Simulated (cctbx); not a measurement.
# Bonding in the diffraction of TiRu

TiRu in the cubic space group Pm3̄m, with a = 3.081 Å. Static structure factors of the conventional cell, from a PBE density from GPAW (a 450 eV cutoff and 8 × 8 × 8 k-points), are set against those of free spherical atoms at the same places. The geometry is the one relaxed with PBE.

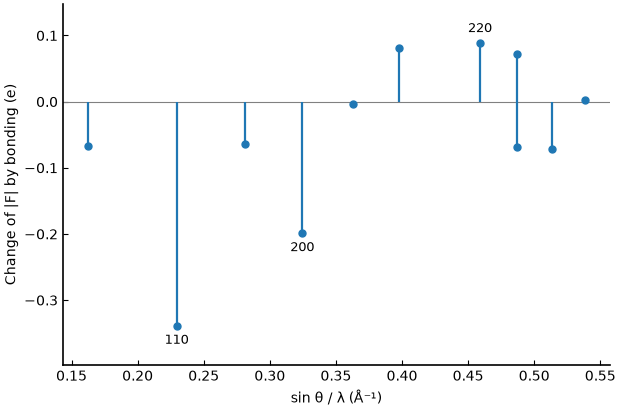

Among the reflections shown the largest change is on 110: |F| goes from 48.52 to 48.19 e, a change of −0.7 %.

| reflection | d (Å) | free atoms (e) | crystal (e) | change (e) |
| --- | --- | --- | --- | --- |
| 100 | 3.081 | 20.00 | 19.94 | −0.067 |
| 110 | 2.179 | 48.52 | 48.19 | −0.339 |
| 111 | 1.779 | 17.09 | 17.03 | −0.064 |
| 200 | 1.541 | 41.33 | 41.13 | −0.199 |
| 210 | 1.378 | 15.52 | 15.51 | −0.004 |
| 211 | 1.258 | 36.80 | 36.88 | 0.081 |
| 220 | 1.089 | 33.67 | 33.76 | 0.088 |
| 221 | 1.027 | 13.72 | 13.79 | 0.072 |

Whether TiRu takes this structure at room conditions isn't tested here.

Unless a measurement is named, the values are calculated.

Wall times in the study that this comes from, which may hold more runs than are used here (TiRu), on shared hosts:

| program | run | level | atoms | k-mesh | cutoff | hardware | wall time |
| --- | --- | --- | --- | --- | --- | --- | --- |
| GPAW | SCF and density | PBE | 2 | 8×8×8 | 450 eV | 4 MPI ranks of Arm Neoverse N1 | 10 s |
| cctbx | structure factors | – | – | – | – | 1 thread of Arm Neoverse N1 | 0.4 s |

Each time is that of one step. Some steps read the files of earlier runs, which need not all be listed here.
